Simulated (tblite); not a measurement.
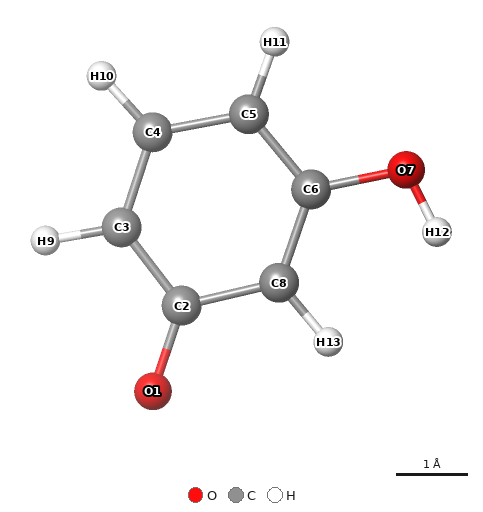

C6H5O2 (charge −1), before the relaxation. Style: ball-and-stick. Shown face on.

All numbers below come from GFN2-xTB geometry optimisation, gas phase in tblite 0.8.0.

```xyz
13

O    -1.6387   -2.0926    0.8457
C    -0.9964   -1.0714    0.4276
C    -1.6040    0.1006   -0.0124
C    -0.9019    1.2339   -0.4770
C     0.4860    1.2055   -0.4768
C     1.1324    0.0662   -0.0498
O     2.5057    0.0558   -0.0682
C     0.4213   -1.0415    0.4064
H    -2.6972    0.1398   -0.0117
H    -1.4481    2.1017   -0.7993
H     1.0480    2.0624   -0.8319
H     2.7540   -0.8252    0.2766
H     0.9345   -1.9348    0.7530
```

Q: Where does the relaxation end?

A: After 16 geometry steps the energy has fallen by 0.121 eV. H13 moves most after the best rigid fit: 0.040 Å. Largest moves by element: H 0.040 Å, C 0.039 Å, O 0.024 Å. Some distances before and after: C2–C3 1.392 → 1.433 Å, C3–C4 1.412 → 1.371 Å, C6–O7 1.373 → 1.400 Å, C6–C8 1.393 → 1.373 Å. Among the angles between lasting bonds that change: C3–C4–C5 118.7° → 121.9°, C5–C4–H10 121.6° → 118.6°, C4–C3–H9 117.9° → 120.1°. Cost: 0.13 s on 1 thread of Intel(R) Xeon(R) Platinum 8259CL CPU @ 2.50GHz, with other jobs on the host.

The structure at the end:

```xyz
13

O    -1.6473   -2.0827    0.8420
C    -1.0039   -1.0779    0.4384
C    -1.6331    0.1236   -0.0235
C    -0.9144    1.2064   -0.4601
C     0.4761    1.2045   -0.4831
C     1.1236    0.0572   -0.0420
O     2.5230    0.0416   -0.0599
C     0.4263   -1.0392    0.4016
H    -2.7173    0.1566   -0.0188
H    -1.4391    2.0968   -0.8004
H     1.0458    2.0558   -0.8282
H     2.7870   -0.8230    0.2752
H     0.9688   -1.9192    0.7410
```
